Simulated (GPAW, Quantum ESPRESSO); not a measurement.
# Core-hole calculation of the Sn K edge in SnSe (Fm-3m)

Aim: the Sn K edge of SnSe (Fm-3m) by two routes, a Lanczos recursion (XSpectra) and a sum over empty bands (GPAW), to see which features are robust.

Main program and level: Quantum ESPRESSO 7.5; core-hole supercells, plane-wave PAW LDA (first program; GPAW 26.7.0 follows as the second).

## Step 1: The structure

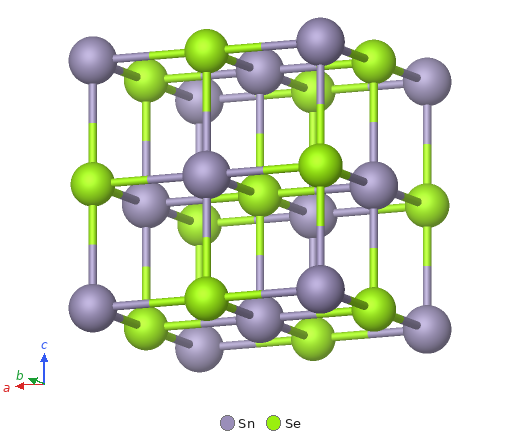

Start, viewed from a free direction; tin purple, selenium green. This picture shows the conventional cell, with its axes. Some periodic images of atoms are drawn too.

Structure file:

```cif
data_structure
_symmetry_space_group_name_H-M 'Fm-3m'
_symmetry_Int_Tables_number 225
_cell_length_a 6.0200
_cell_length_b 6.0200
_cell_length_c 6.0200
_cell_angle_alpha 90.000
_cell_angle_beta 90.000
_cell_angle_gamma 90.000
_cell_volume 218.17
loop_
_atom_site_label
_atom_site_type_symbol
_atom_site_symmetry_multiplicity
_atom_site_Wyckoff_symbol
_atom_site_fract_x
_atom_site_fract_y
_atom_site_fract_z
_atom_site_occupancy
Sn1 Sn 4 a 0.00000 0.00000 0.00000 1
Se1 Se 4 b 0.50000 0.00000 0.00000 1
```

## Step 2: Ground state of the crystal (Quantum ESPRESSO)

The ground state comes first: it tells whether the system has a gap, which decides how the excited electron is treated.

scf.in

```
&control
   calculation='scf', prefix='x', pseudo_dir='../pp', outdir='tmp', tprnfor=.true.
/
&system
   ibrav=0, nat=2, ntyp=2, nbnd=14
   ecutwfc=47, ecutrho=280
   occupations='smearing', smearing='mv', degauss=0.015
/
&electrons
   conv_thr=2.0e-08, electron_maxstep=120
   mixing_beta=0.5
/
ATOMIC_SPECIES
Sn3 1.0 Sn.lda-dn-kjpaw.UPF
Se 1.0 Se.lda-n-kjpaw.UPF
CELL_PARAMETERS angstrom
  0.00000000 3.01000000 3.01000000
  3.01000000 0.00000000 3.01000000
  3.01000000 3.01000000 0.00000000
ATOMIC_POSITIONS crystal
Sn3  0.00000000 0.00000000 0.00000000
Se   0.50000000 0.50000000 0.50000000
K_POINTS automatic
8 8 8 0 0 0
```

Sn.lda-dn-kjpaw.ld1.in

```
&input
   title='Sn', zed=50., rel=1, iswitch=3, dft='PZ',
   config='[Kr] 5s2 5p2 4d10'
/
&inputp
   file_pseudopw='Sn.lda-dn-kjpaw.UPF', author='',
   lpaw=.true.,
   pseudotype=3,
   lloc=-1,
   rcloc=1.9,
   which_augfun='PSQ',
   rmatch_augfun_nc=.true.,
   nlcc=.true.,
   new_core_ps=.true.,
   rcore=1.2,
   tm=.true.,
   lgipaw_reconstruction=.true., use_paw_as_gipaw=.true.
/
6
5S  1  0  2.00  0.00  1.80  2.00  0.0
5S  1  0  0.00  3.00  1.80  2.00  0.0
5P  2  1  2.00  0.00  2.00  2.30  0.0
5P  2  1  0.00  6.00  2.00  2.30  0.0
4D  3  2 10.00  0.00  1.30  1.60  0.0
4D  3  2  0.00  4.50  1.30  1.60  0.0
```

Se.lda-n-kjpaw.ld1.in

```
&input
   title='Se', zed=34., rel=1, iswitch=3, dft='PZ',
   config='[Ar] 4s2 4p4 3d10 4d-1'
/
&inputp
   file_pseudopw='Se.lda-n-kjpaw.UPF', author='',
   lpaw=.true.,
   pseudotype=3,
   lloc=2,
   which_augfun='PSQ',
   rmatch_augfun_nc=.true.,
   nlcc=.true.,
   new_core_ps=.true.,
   rcore=1.8,
   tm=.true.,
   lgipaw_reconstruction=.true., use_paw_as_gipaw=.true.
/
5
4S  1  0  2.00  0.00  1.50  1.90  0.0
4S  1  0  0.00  0.30  1.50  1.90  0.0
4P  2  1  4.00  0.00  1.50  1.90  0.0
4P  2  1  0.00  0.30  1.50  1.90  0.0
4D  3  2 -2.00  0.50  1.90  1.90  0.0
```

Launch:

```
$ OMP_NUM_THREADS=1 mpirun --oversubscribe --bind-to none -np 4 pw.x -nk 4 -in scf.in > scf.out
```

What it wrote:

```text
     [... banner and references ...]
using ibrav=0 with symmetry is DISCOURAGED, use correct ibrav instead

     G-vector sticks info
     --------------------

     Using Slab Decomposition

     bravais-lattice index     =            0
     lattice parameter (alat)  =       8.0442  a.u.
     unit-cell volume          =     368.0663 (a.u.)^3
     number of atoms/cell      =            2
     number of atomic types    =            2
     number of electrons       =        20.00
     number of Kohn-Sham states=           14
     kinetic-energy cutoff     =      47.0000  Ry
     charge density cutoff     =     280.0000  Ry
     scf convergence threshold =      2.0E-08
     mixing beta               =       0.5000
     number of iterations used =            8  plain     mixing
     Exchange-correlation= SLA  PZ   NOGX NOGC
                           (   1   1   0   0   0   0   0)

     celldm(1)=   8.044154  celldm(2)=   0.000000  celldm(3)=   0.000000
     celldm(4)=   0.000000  celldm(5)=   0.000000  celldm(6)=   0.000000

     crystal axes: (cart. coord. in units of alat)
               a(1) = (   0.000000   0.707107   0.707107 )
               a(2) = (   0.707107   0.000000   0.707107 )
               a(3) = (   0.707107   0.707107   0.000000 )

     reciprocal axes: (cart. coord. in units 2 pi/alat)
               b(1) = ( -0.707107  0.707107  0.707107 )
               b(2) = (  0.707107 -0.707107  0.707107 )
               b(3) = (  0.707107  0.707107 -0.707107 )

     PseudoPot. #1 for Sn:     Pseudo is Projector augmented-wave + core cor, Zval = 14.0

     PseudoPot. #2 for Se:     Pseudo is Projector augmented-wave + core cor, Zval =  6.0

     atomic species   valence    mass     pseudopotential
     Sn3              14.00     1.00000     Sn( 1.00)
     Se                6.00     1.00000     Se( 1.00)

     48 Sym. Ops., with inversion, found

   Cartesian axes

     site n.     atom                  positions (alat units)
         1        Sn3    tau(   1) = (   0.0000000   0.0000000   0.0000000  )
         2        Se     tau(   2) = (   0.7071068   0.7071068   0.7071068  )

     number of k points=    29  Marzari-Vanderbilt smearing, width (Ry)=  0.0150
                       cart. coord. in units 2pi/alat
        k(    1) = (   0.0000000   0.0000000   0.0000000), wk =   0.0039062
        k(    2) = (   0.0883883   0.0883883  -0.0883883), wk =   0.0312500
        k(    3) = (   0.1767767   0.1767767  -0.1767767), wk =   0.0312500
        k(    4) = (   0.2651650   0.2651650  -0.2651650), wk =   0.0312500
        k(    5) = (  -0.3535534  -0.3535534   0.3535534), wk =   0.0156250
[...]
k(   27) = (   0.0000000  -0.3535534   0.5303301), wk =   0.0937500
        k(   28) = (  -0.7071068   0.1767767  -0.0000000), wk =   0.0468750
        k(   29) = (  -0.7071068   0.3535534   0.0000000), wk =   0.0234375

     Dense  grid:    29123 G-vectors     FFT dimensions: (  45,  45,  45)

     Smooth grid:    16145 G-vectors     FFT dimensions: (  36,  36,  36)

     Initial potential from superposition of free atoms

     starting charge      19.9988, renormalised to      20.0000
     Starting wfcs are   13 randomized atomic wfcs +    1 random wfcs
     Checking if some PAW data can be deallocated...

     per-process dynamical memory:    29.4 Mb

     Self-consistent Calculation

     iteration #  1     ecut=    47.00 Ry     beta= 0.50
     Davidson diagonalization with overlap
     ethr =  1.00E-02,  avg # of iterations =  4.4

     Threshold (ethr) on eigenvalues was too large:
     Diagonalizing with lowered threshold

     Davidson diagonalization with overlap
     ethr =  2.45E-04,  avg # of iterations =  1.9

     total energy              =    -614.28683867 Ry
     estimated scf accuracy    <       0.04710953 Ry

     iteration #  2     ecut=    47.00 Ry     beta= 0.50
     Davidson diagonalization with overlap
[...]
total energy              =    -614.29908385 Ry
     estimated scf accuracy    <       0.00000003 Ry

     iteration #  7     ecut=    47.00 Ry     beta= 0.50
     Davidson diagonalization with overlap
     ethr =  1.63E-10,  avg # of iterations =  2.0

     End of self-consistent calculation

          k = 0.0000 0.0000 0.0000 (  1989 PWs)   bands (ev):

   -13.7270 -13.7270 -13.7259 -13.7259 -13.7259  -6.1584   2.5040   5.5813
     5.5813   5.5813  11.9714  11.9714  11.9714  13.6190

          k = 0.0884 0.0884-0.0884 (  2004 PWs)   bands (ev):

   -13.7280 -13.7280 -13.7256 -13.7242 -13.7242  -6.0493   1.9590   5.6011
     5.6011   6.0001  11.1054  11.2567  11.2567  13.5800

          k = 0.1768 0.1768-0.1768 (  1997 PWs)   bands (ev):

   -13.7309 -13.7309 -13.7247 -13.7195 -13.7195  -5.7553   0.9128   5.6691
     5.6691   6.7019   9.8083  10.1141  10.1141  13.8686

          k = 0.2652 0.2652-0.2652 (  2018 PWs)   bands (ev):

   -13.7337 -13.7337 -13.7238 -13.7147 -13.7147  -5.4001  -0.0078   5.7751
     5.7751   7.2766   8.7812   9.2464   9.2464  14.8776

          k =-0.3536-0.3536 0.3536 (  2006 PWs)   bands (ev):

   -13.7349 -13.7349 -13.7234 -13.7127 -13.7127  -5.2257  -0.3858   5.8352
     5.8352   7.6310   8.2500   8.9183   8.9183  15.9243

          k = 0.1768 0.0000 0.0000 (  2021 PWs)   bands (ev):

[...]
k = 0.2652 0.0884-0.0884 (  1998 PWs)   bands (ev):

[...]
k = 0.3536 0.1768-0.1768 (  1992 PWs)   bands (ev):

[...]
k =-0.2652-0.4419 0.4419 (  2002 PWs)   bands (ev):

[...]
k =-0.1768-0.3536 0.3536 (  2006 PWs)   bands (ev):

[...]
k =-0.0884-0.2652 0.2652 (  1996 PWs)   bands (ev):

[...]
k = 0.0000-0.1768 0.1768 (  1985 PWs)   bands (ev):

[...]
k = 0.3536 0.0000 0.0000 (  1996 PWs)   bands (ev):

[...]
k = 0.4419 0.0884-0.0884 (  2009 PWs)   bands (ev):

[...]
k =-0.1768-0.5303 0.5303 (  2002 PWs)   bands (ev):

[...]
k = 0.0000-0.3536 0.3536 (  2005 PWs)   bands (ev):

[...]
k = 0.5303-0.0000 0.0000 (  2004 PWs)   bands (ev):

[...]
k = 0.0000-0.5303 0.5303 (  2003 PWs)   bands (ev):

[...]
k =-0.7071 0.0000 0.0000 (  2044 PWs)   bands (ev):

[...]
k = 0.3536 0.1768 0.0000 (  2000 PWs)   bands (ev):

[...]
k =-0.1768-0.3536 0.5303 (  2010 PWs)   bands (ev):

[...]
k =-0.1768-0.5303 0.7071 (  1996 PWs)   bands (ev):

[...]
k =-0.0884-0.4419 0.6187 (  2005 PWs)   bands (ev):

[...]
k = 0.0000-0.3536 0.5303 (  2004 PWs)   bands (ev):

   -13.7433 -13.7279 -13.7202 -13.7187 -13.7108  -5.0207   0.3582   3.2364
     4.1450   6.8688   8.9621  11.4758  12.3238  14.9395

          k =-0.7071 0.1768-0.0000 (  2012 PWs)   bands (ev):

   -13.7521 -13.7292 -13.7220 -13.7116 -13.7078  -4.9363   1.0734   2.4737
     3.7500   5.2976  11.1891  11.3475  13.2834  13.4116

          k =-0.7071 0.3536 0.0000 (  1984 PWs)   bands (ev):

   -13.7469 -13.7258 -13.7204 -13.7204 -13.7078  -4.9215   0.7230   3.0382
     3.0382   6.9275   9.1421  12.4575  12.4575  14.9144

     the Fermi energy is     8.0300 ev

     WARNING: integrated charge=    20.00192862, expected=    20.00000000

!    total energy              =    -614.29908385 Ry
     total all-electron energy =    -17197.988836 Ry
     estimated scf accuracy    <          1.0E-09 Ry
     smearing contrib. (-TS)   =       0.00002696 Ry
     internal energy E=F+TS    =    -614.29911081 Ry

     The total energy is F=E-TS. E is the sum of the following terms:
     one-electron contribution =     -60.88197774 Ry
     hartree contribution      =      43.92566070 Ry
     xc contribution           =     -53.71913018 Ry
     ewald contribution        =    -109.59445741 Ry
     one-center paw contrib.   =    -434.02920618 Ry

     convergence has been achieved in   7 iterations

     Forces acting on atoms (cartesian axes, Ry/au):

     atom    1 type  1   force =     0.00000000    0.00000000    0.00000000
     atom    2 type  2   force =    -0.00000000   -0.00000000    0.00000000

     Total force =     0.000000     Total SCF correction =     0.000000

     XML data file, charge density, pseudopotentials, collected wavefunctions

=------------------------------------------------------------------------------=
   JOB DONE.
=------------------------------------------------------------------------------=
```

It took 4.6 s on 4 MPI ranks of Arm Neoverse V1, shared host; peak memory 0.08 GiB.

Absorbing atoms carry a label of their own (element plus a letter or digit), as the spectrum program needs them as separate species.

The mesh shows a gap of 0.62 eV, so the hole is first treated in a charged cell, without the excited electron.

## Step 3: Spectrum without a core hole, Sn atom 1 (Quantum ESPRESSO)

This cheap baseline ignores the attraction of the hole: it shows the absorber's empty states as they are in the ground state.

The absorber has 6 Se at 3.01 Å (octahedral, site symmetry m-3m).

xspectra.in

```
&input_xspectra
   calculation='xanes_dipole', edge='K'
   prefix='x', outdir='tmp', xiabs=1, xe0=7.9405
   xonly_plot=.false., x_save_file='xanes.sav'
   xniter=3000, xcheck_conv=20, xerror=0.005
   xcoordcrys=.false., xepsilon(1)=1, xepsilon(2)=0, xepsilon(3)=0
/
&plot
   xnepoint=501, xemin=-10, xemax=70, terminator=.true., cut_occ_states=.true.
   xgamma=0.4
/
&pseudos
   filecore='../Sn.wfc'
/
&cut_occ
   cut_desmooth=0.1, cut_stepl=0.05, cut_stepu=0.05, cut_ierror=1e-5
/
5 5 5 0 0 0
```

Launch:

```
$ OMP_NUM_THREADS=1 mpirun --oversubscribe --bind-to none -np 4 xspectra.x -nk 4 -in xspectra.in > xspectra.out
```

What it wrote:

```text
     [... banner and references ...]
Reading input_file

     calculation: xanes_dipole

     xepsilon  [cartesian coordinates]:   1.000000   0.000000   0.000000

     xonly_plot: FALSE
        => complete calculation: Lanczos + spectrum plot

     filecore (core-wavefunction file): ../Sn.wfc

     main plot parameters:
        cut_occ_states: TRUE
        gamma_mode:  constant
        -> using xgamma [eV]:  0.40
        xemin [eV]: -10.00
        xemax [eV]:  70.00
        xnepoint:  501
        xe0 [eV]:   7.940500 (energy zero read in input file)

[...]
x_save_file name:
     ->  xanes.sav
     x_save_file version:  2

     ... End STEP 1 ...

     ... Begin STEP 2 ...

     The spectrum is calculated using the following parameters:
        xe0 [eV]:    7.9405
        the occupied states are elimintate from the spectrum
        xemin [eV]: -10.00
        xemax [eV]:  70.00
        xnepoint:  501
        constant broadening parameter [eV]:    0.400
        Core level energy [eV]: -0.2920E+05
         (from electron binding energy of neutral atoms in X-ray data booklet)

     Cross-section successfully written in xanes.dat

     ... End STEP 2 ...

                                END JOB XSpectra
```

Elapsed: 14 s, on 4 MPI ranks; peak memory 0.07 GiB; 55 s of CPU time.

The core hole lives too briefly for so narrow a line (tabulated full width 8.5 eV). The run keeps xgamma small, and the tables are broadened afterwards: Lorentzian half width 4.25 eV (not a setting of the program: the run's 0.4 eV curve was folded afterwards with a further Lorentzian).

The Sn K spectrum, Sn atom 1, no core hole (energy from the lowest empty level; intensity scaled to a mean of 1 over the first 20 eV; folded afterwards to Lorentzian half width 4.25 eV; the points at xe0, where the cut of filled states can leave a spike, are interpolated):

```tsv
E (eV)	intensity
-2.0	0.59
-0.5	0.79
1.0	0.99
2.5	1.11
4.0	1.13
5.5	1.07
7.0	0.99
8.5	0.95
10.0	0.94
11.5	0.94
13.0	0.95
14.5	0.97
16.0	0.99
17.5	1.00
19.0	1.00
20.5	1.02
22.0	1.06
23.5	1.10
25.0	1.14
26.5	1.15
28.0	1.13
29.5	1.11
31.0	1.09
```

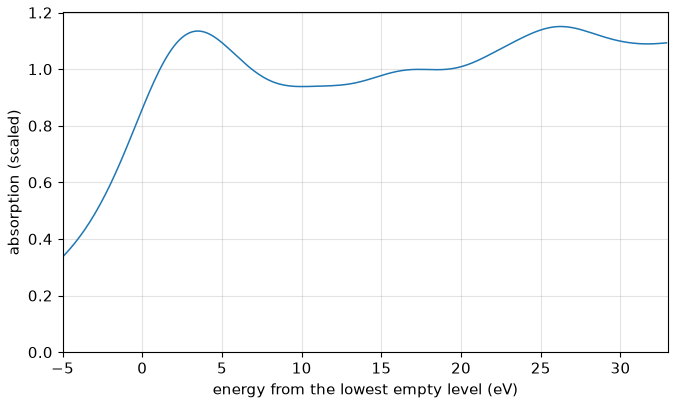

The Sn K edge, Sn atom 1, no core hole: main maxima at 3.5 and 26.3 eV.

Main maxima below 30 eV (height): 3.5 eV (1.13) and 26.3 eV (1.15). A K edge sees empty p states on the absorber.

## Step 4: Reference energy of the supercell (Quantum ESPRESSO)

The photon energy needs a difference of total energies, so the cell and mesh of the coming hole run are first run without a hole.

scf.in

```
&control
   calculation='scf', prefix='x', pseudo_dir='../pp', outdir='tmp', tprnfor=.true.
/
&system
   ibrav=0, nat=12, ntyp=2, nbnd=64
   ecutwfc=47, ecutrho=280
   occupations='fixed'
/
&electrons
   conv_thr=1.2e-07, electron_maxstep=120
   mixing_beta=0.5
/
ATOMIC_SPECIES
Sn 1.0 Sn.lda-dn-kjpaw.UPF
Se 1.0 Se.lda-n-kjpaw.UPF
CELL_PARAMETERS angstrom
  3.01000000 6.02000000 3.01000000
  6.02000000 -3.01000000 -3.01000000
  -3.01000000 6.02000000 -3.01000000
ATOMIC_POSITIONS crystal
Sn   0.00000000 0.00000000 0.00000000
Sn   0.50000000 0.33333333 0.16666667
Sn   0.00000000 0.66666667 0.33333333
Sn   0.00000000 0.33333333 0.66666667
Sn   0.50000000 0.66666667 0.83333333
Sn   0.50000000 0.00000000 0.50000000
Se   0.75000000 0.00000000 0.75000000
Se   0.25000000 0.33333333 0.91666667
Se   0.75000000 0.66666667 0.08333333
Se   0.75000000 0.33333333 0.41666667
Se   0.25000000 0.66666667 0.58333333
Se   0.25000000 0.00000000 0.25000000
K_POINTS automatic
3 3 3 0 0 0
```

Launch:

```
$ OMP_NUM_THREADS=1 mpirun --oversubscribe --bind-to none -np 4 pw.x -nk 4 -in scf.in > scf.out
```

What it wrote:

```text
     [... banner and references ...]
[banner, memory and clock lines left out]
Found identity + (  0.5000  0.3333  0.1667) symmetry
     This is a supercell, fractional translations are disabled
     using ibrav=0 with symmetry is DISCOURAGED, use correct ibrav instead

     G-vector sticks info

     bravais-lattice index     =            0
     lattice parameter (alat)  =      13.9329  a.u.
     unit-cell volume          =    2208.3979 (a.u.)^3
     number of atoms/cell      =           12
[...]
atom    2 type  1   force =    -0.00000751    0.00000000    0.00000751
     atom    3 type  1   force =     0.00000242   -0.00000000   -0.00000242
[...]
atom   11 type  2   force =    -0.00000544   -0.00000453   -0.00000411
     atom   12 type  2   force =    -0.00000445   -0.00000512   -0.00000445

     Total force =     0.000025     Total SCF correction =     0.000093
     SCF correction compared to forces is large: reduce conv_thr to get better values

     XML data file, charge density, pseudopotentials, collected wavefunctions
[key lines of the parts left out:]
!    total energy              =   -3685.80262632 Ry
convergence has been achieved in   9 iterations
```

Wall time 57 s (4 MPI ranks); peak memory 0.36 GiB.

Reference energy: -1403943.461 eV with the cores included.

(Part 1 of 4 ends here.)

[Banner, clock and machine lines of the logs are left out without a mark of their own.]

[Logs are printed without paths, hosts, clocks, repeated set-up lines and the standing remarks that a program may print on its own settings, such as how far it seeks lower states.]

[Hosts, paths, dates, database ids (printed as entryN), source tags and the programs' standing remarks are cut or masked in the printed files.]

[Lists of maxima count a maximum above −3 eV only where it reaches 4 % of the highest in the window and stands out from its surroundings by 2 % of it (1.5 % where it reaches 55 %); shoulders and weaker maxima are passed over, and of the rest the first, up to two pre-edge ones and the few strongest are named.]
